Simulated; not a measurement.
# C2H6O2Si: nudged elastic band

C2H6O2Si, SMILES OC=C(O)[SiH3], computed with RKS r2SCAN/def2-SVP.

It belongs to a series of runs on one base structure; here: band between the two ends.

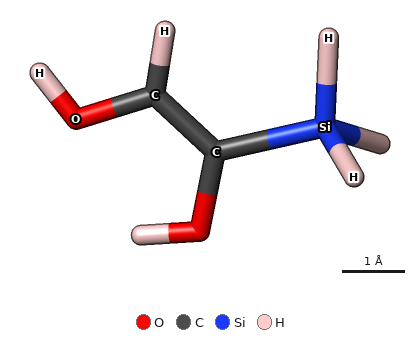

**Figure 1.** The starting structure (stick view, seen at a tilt).

**The input**
```yaml
crystal:
  periodic: [false, false, false]
  atoms:
    - { symbol: O, position_ang: [-1.147507, 0.365642, 1.971957] }
    - { symbol: C, position_ang: [-0.185592, 0.51822, 1.005135] }
    - { symbol: C, position_ang: [-0.237718, -0.27462, -0.088592] }
    - { symbol: O, position_ang: [-1.231359, -1.205862, -0.234969] }
    - { symbol: Si, position_ang: [1.013545, -0.178517, -1.472467] }
    - { symbol: H, position_ang: [-1.017775, 1.017965, 2.668834] }
    - { symbol: H, position_ang: [0.592338, 1.271513, 1.157629] }
    - { symbol: H, position_ang: [-1.802512, -1.140672, 0.548123] }
    - { symbol: H, position_ang: [1.995487, 0.891267, -1.121611] }
    - { symbol: H, position_ang: [0.354694, 0.155467, -2.771089] }
    - { symbol: H, position_ang: [1.731799, -1.477503, -1.642448] }
basis:
  gaussian: { orbitals: def2-SVP }
hamiltonian:
  xc: r2scan
neb:
  order_check: false
  images: 5
  f_tol: 0.03
  max_iterations: 60
  initial_path: idpp
  final_atoms:
    - { symbol: O, position_ang: [-1.26182253, 0.44561563, 1.88285848] }
    - { symbol: C, position_ang: [-0.44279395, 0.67849407, 0.80666027] }
    - { symbol: C, position_ang: [-0.08292428, -0.3680481, 0.03053745] }
    - { symbol: O, position_ang: [-0.52921268, -1.63339391, 0.30506062] }
    - { symbol: Si, position_ang: [1.03428786, -0.19125311, -1.45628647] }
    - { symbol: H, position_ang: [-1.47133674, 1.27748741, 2.32126679] }
    - { symbol: H, position_ang: [-0.10561332, 1.70167954, 0.61917703] }
    - { symbol: H, position_ang: [-1.09473815, -1.57334345, 1.09258102] }
    - { symbol: H, position_ang: [2.27636359, -1.00644503, -1.29866495] }
    - { symbol: H, position_ang: [1.39802098, 1.25246729, -1.57924249] }
    - { symbol: H, position_ang: [0.34516923, -0.64036034, -2.70344576] }
```

Launched with:
```bash
dft run input.yaml --threads 2 --pin off --max-ram 3072MiB --backend cpu --events-out ev --progress --plain --runs-dir out
```

**The program's output**
```
Engine: dft, x86_64-unknown-linux-gnu
Functional definition: r2SCAN
  parameter k0 = 0.174
  parameter k1 = 0.065
  parameter a1 = 4.9479
  exchange = r2scan_x(k0 = k0, k1 = k1, a1 = a1)
  correlation = r2scan_c
1146 factors; their error is unknown
mean field evaluation 1: about -14125.5112 eV, gradient 5.2e1 eV
mean field evaluation 2: about -14120.1822 eV, gradient 7.5e1 eV
mean field evaluation 4: about -14131.0949 eV, gradient 5.0e0 eV
mean field evaluation 8: about -14131.0880 eV, gradient 2.3e-1 eV
mean field evaluation 16: about -14131.0881 eV, gradient 4.2e-5 eV
mean field -14131.08809836 eV, -519.3079092192 hartree, gradient 4.2e-5 eV, S^2 0.000000; 0 other end points of the search recorded, 0 dependent functions left out
the calculation of the forces begins
reference -14131.08810851 eV, -519.3079095922 hartree; 24, 24 occupied and 80, 80 virtual orbitals, 1146 factors
1146 factors; their error is unknown
mean field evaluation 32: about -14131.0881 eV, gradient 4.4e-5 eV
mean field -14131.08806681 eV, -519.3079080596 hartree, gradient 4.4e-5 eV, S^2 0.000000; 0 other end points of the search recorded, 0 dependent functions left out
[... from here on the field's lines of each further geometry are left out, up to the last ...]
NEB iter   1: max|band force component| = 8.959e-1 eV/Å  barrier→ = 0.1617 eV  barrier← = 0.1617 eV  Δτ_max = 0.1068 Å  (189 SCF iters)
NEB iter   2: max|band force component| = 2.743e-1 eV/Å  barrier→ = 0.1135 eV  barrier← = 0.1135 eV  CI = image 3  Δτ_max = 0.0240 Å  (152 SCF iters)
NEB iter   3: max|band force component| = 7.511e-2 eV/Å  barrier→ = 0.1098 eV  barrier← = 0.1097 eV  CI = image 3  Δτ_max = 0.0057 Å  (160 SCF iters)
the calculation of the forces begins
reference -14131.06260409 eV, -519.3069723222 hartree; 24, 24 occupied and 80, 80 virtual orbitals, 1146 factors
1146 factors; their error is unknown
mean field evaluation 288: about -14131.0492 eV, gradient 2.1e-1 eV
mean field -14130.97861996 eV, -519.3038859624 hartree, gradient 1.4e-5 eV, S^2 0.000000; 1 other end points of the search recorded, 0 dependent functions left out
the calculation of the forces begins
reference -14130.97863009 eV, -519.3038863343 hartree; 24, 24 occupied and 80, 80 virtual orbitals, 1146 factors
NEB iter   4: max|band force component| = 2.743e-2 eV/Å  barrier→ = 0.1095 eV  barrier← = 0.1094 eV  CI = image 3  Δτ_max = 0.0000 Å  (301 SCF iters)
```

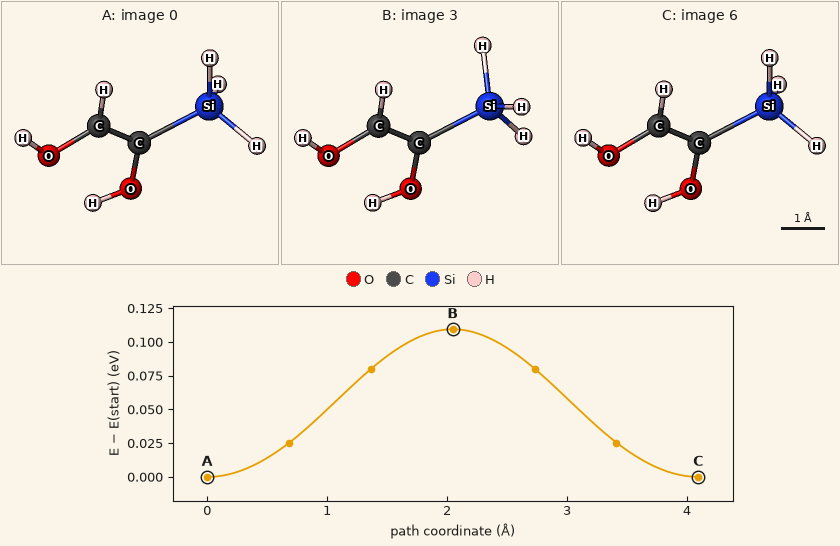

**Figure 2.** Images of the last band (counted from 0; ball-and-stick, seen at a tilt) above the energy along the path; the line is a cubic interpolation that uses the forces. The highest image is number 3, 0.109 eV above the start and 0.109 eV above the end (the climbing image); start and end have the same energy. The path is 4.09 Å long. The band converged in 4 iterations.

```
Total energy: -14130.97863009 eV, -519.3038863343 hartree
Atom 0 at    -1.444934     0.494322     1.746670 Å, force    -0.010310    -0.009381     0.014314 eV/Å
Atom 1 at    -0.559267     0.704993     0.718163 Å, force     0.017100     0.004129    -0.022119 eV/Å
Atom 2 at    -0.062065    -0.363535     0.058316 Å, force    -0.004819     0.027426     0.009774 eV/Å
Atom 3 at    -0.440264    -1.635120     0.404685 Å, force     0.007442    -0.015536    -0.011230 eV/Å
Atom 4 at     1.164648    -0.221720    -1.359753 Å, force    -0.009362    -0.004681     0.010548 eV/Å
Atom 5 at    -1.749765     1.339222     2.094656 Å, force     0.001604    -0.000370    -0.002937 eV/Å
Atom 6 at    -0.283246     1.735863     0.475194 Å, force    -0.003207    -0.001556     0.003606 eV/Å
Atom 7 at    -1.070565    -1.552020     1.139171 Å, force    -0.001097     0.004878     0.001420 eV/Å
Atom 8 at     2.421954     0.463070    -0.926270 Å, force     0.001796     0.000338    -0.001714 eV/Å
Atom 9 at     0.596783     0.572017    -2.493515 Å, force     0.001504     0.000173    -0.002040 eV/Å
Atom 10 at     1.492124    -1.594192    -1.836816 Å, force    -0.000651    -0.005420     0.000379 eV/Å
Dipole moment:    -0.245362     0.503469     0.297530 e Å
this run last wrote the band of iteration 4 to [file]
```

**The last band as extended XYZ (Å, eV, eV/Å)**
```
11
Properties=species:S:1:pos:R:3:forces:R:3 image=0 energy=-14131.08810
O    -1.1475    0.3656    1.9720    0.0007  -0.0012  -0.0034
C    -0.1856    0.5182    1.0051    0.0006  -0.0033  -0.0063
C    -0.2377   -0.2746   -0.0886   -0.0023   0.0048   0.0103
O    -1.2314   -1.2059   -0.2350    0.0021   0.0030   0.0019
Si    1.0135   -0.1785   -1.4725    0.0013  -0.0002  -0.0017
H    -1.0178    1.0180    2.6688    0.0006   0.0005   0.0014
H     0.5923    1.2715    1.1576   -0.0012  -0.0020  -0.0024
H    -1.8025   -1.1407    0.5481    0.0000  -0.0014  -0.0019
H     1.9955    0.8913   -1.1216   -0.0012  -0.0001   0.0013
H     0.3547    0.1555   -2.7711   -0.0001   0.0001   0.0004
H     1.7318   -1.4775   -1.6424   -0.0005  -0.0002   0.0003
11
Properties=species:S:1:pos:R:3:forces:R:3 image=1 energy=-14131.06285
O    -1.2532    0.4369    1.8938   -0.0005  -0.0014   0.0084
C    -0.2878    0.6059    0.9329    0.0108   0.0003  -0.0139
C    -0.1653   -0.3330   -0.0314    0.0009  -0.0083   0.0047
O    -0.9857   -1.4303   -0.0489   -0.0122   0.0140  -0.0177
Si    1.0570   -0.1992   -1.4416    0.0001  -0.0005   0.0021
H    -1.2616    1.1957    2.4872    0.0116  -0.0062   0.0084
H     0.3461    1.4958    0.9812    0.0131  -0.0088   0.0128
H    -1.5794   -1.3548    0.7163   -0.0167   0.0111  -0.0132
H     2.1303    0.7610   -1.0442   -0.0190   0.0274  -0.0034
H     0.4129    0.3013   -2.6951   -0.0121  -0.0287  -0.0090
H     1.6520   -1.5365   -1.7297    0.0240   0.0012   0.0208
11
Properties=species:S:1:pos:R:3:forces:R:3 image=2 energy=-14131.00807
O    -1.3557    0.4773    1.8174   -0.0086  -0.0058   0.0137
C    -0.4150    0.6728    0.8364    0.0210  -0.0001  -0.0202
C    -0.1054   -0.3582    0.0201    0.0028   0.0123   0.0179
O    -0.7181   -1.5752    0.1696   -0.0146  -0.0024  -0.0294
Si    1.1082   -0.2144   -1.4044   -0.0068  -0.0031   0.0030
H    -1.5100    1.3009    2.2926    0.0133  -0.0028   0.0078
H     0.0482    1.6604    0.7500    0.0148  -0.0052   0.0184
H    -1.3305   -1.4938    0.9194   -0.0185   0.0098  -0.0139
H     2.2799    0.6149   -0.9881   -0.0165   0.0323  -0.0053
H     0.4971    0.4375   -2.6046   -0.0126  -0.0298  -0.0152
H     1.5666   -1.5793   -1.7878    0.0257  -0.0051   0.0232
11
Properties=species:S:1:pos:R:3:forces:R:3 image=3 energy=-14130.97862
O    -1.4449    0.4943    1.7467   -0.0103  -0.0094   0.0143
C    -0.5593    0.7050    0.7182    0.0171   0.0041  -0.0221
C    -0.0621   -0.3635    0.0583   -0.0048   0.0274   0.0098
O    -0.4403   -1.6351    0.4047    0.0074  -0.0155  -0.0112
Si    1.1646   -0.2217   -1.3598   -0.0094  -0.0047   0.0105
H    -1.7498    1.3392    2.0947    0.0016  -0.0004  -0.0029
H    -0.2832    1.7359    0.4752   -0.0032  -0.0016   0.0036
H    -1.0706   -1.5520    1.1392   -0.0011   0.0049   0.0014
H     2.4220    0.4631   -0.9263    0.0018   0.0003  -0.0017
H     0.5968    0.5720   -2.4935    0.0015   0.0002  -0.0020
H     1.4921   -1.5942   -1.8368   -0.0007  -0.0054   0.0004
11
Properties=species:S:1:pos:R:3:forces:R:3 image=4 energy=-14131.00786
O    -1.5295    0.4959    1.6670   -0.0109  -0.0045   0.0110
C    -0.6995    0.6930    0.5911    0.0156   0.0000  -0.0245
C    -0.0178   -0.3630    0.0956   -0.0168   0.0139   0.0027
O    -0.1640   -1.6093    0.6472    0.0302  -0.0059   0.0090
Si    1.2176   -0.2213   -1.3102   -0.0023  -0.0032   0.0072
H    -1.9815    1.3176    1.8872   -0.0105  -0.0024  -0.0121
H    -0.6079    1.7044    0.1839   -0.0207  -0.0028  -0.0127
H    -0.8120   -1.5267    1.3662    0.0170   0.0076   0.0167
H     2.5372    0.3158   -0.8530    0.0150  -0.0315   0.0080
H     0.6896    0.7089   -2.3544    0.0102   0.0305   0.0171
H     1.4334   -1.5724   -1.9002   -0.0268  -0.0017  -0.0223
11
Properties=species:S:1:pos:R:3:forces:R:3 image=5 energy=-14131.06259
O    -1.6253    0.4741    1.5729   -0.0087  -0.0006   0.0009
C    -0.8190    0.6435    0.4752    0.0122   0.0001  -0.0128
C     0.0430   -0.3447    0.1482   -0.0056  -0.0072   0.0000
O     0.1004   -1.4972    0.8870    0.0205   0.0112   0.0102
Si    1.2632   -0.2121   -1.2641   -0.0023  -0.0004   0.0005
H    -2.2131    1.2313    1.6680   -0.0100  -0.0053  -0.0098
H    -0.8927    1.5790   -0.0866   -0.0156  -0.0069  -0.0121
H    -0.5657   -1.4190    1.5897    0.0162   0.0093   0.0152
H     2.6299    0.1691   -0.7914    0.0088  -0.0301   0.0088
H     0.7779    0.8401   -2.2072    0.0084   0.0258   0.0198
H     1.3666   -1.5214   -1.9714   -0.0239   0.0041  -0.0207
11
Properties=species:S:1:pos:R:3:forces:R:3 image=6 energy=-14131.08807
O    -1.6442    0.4701    1.5510   -0.0002   0.0006  -0.0011
C    -0.8275    0.6361    0.4607    0.0003  -0.0017   0.0003
C     0.0777   -0.3274    0.1791   -0.0016   0.0028   0.0007
O     0.1762   -1.4492    0.9586    0.0002  -0.0005   0.0003
Si    1.2554   -0.2212   -1.2672    0.0001   0.0002  -0.0003
H    -2.2642    1.2050    1.6109    0.0019  -0.0007  -0.0004
H    -0.9343    1.5451   -0.1378   -0.0004  -0.0005   0.0002
H    -0.4902   -1.3697    1.6608   -0.0002   0.0001   0.0001
H     2.6772   -0.2417   -0.8087   -0.0001   0.0000   0.0002
H     0.9804    1.0622   -1.9807    0.0001  -0.0004   0.0004
H     1.0589   -1.3664   -2.2062   -0.0001   0.0000  -0.0004
```

**Summary**

- outcome: converged
- highest image above the start: 0.110 eV
- highest image above the end: 0.109 eV
- hardware: 2 threads of Intel Xeon (Sapphire Rapids), 16 GiB of memory available, shared host
- wall time: 47 s (CPU time 91 s)
- peak memory: 0.17 GiB

**Notes**

Whether the highest image is a saddle point, and of what order, was not checked.
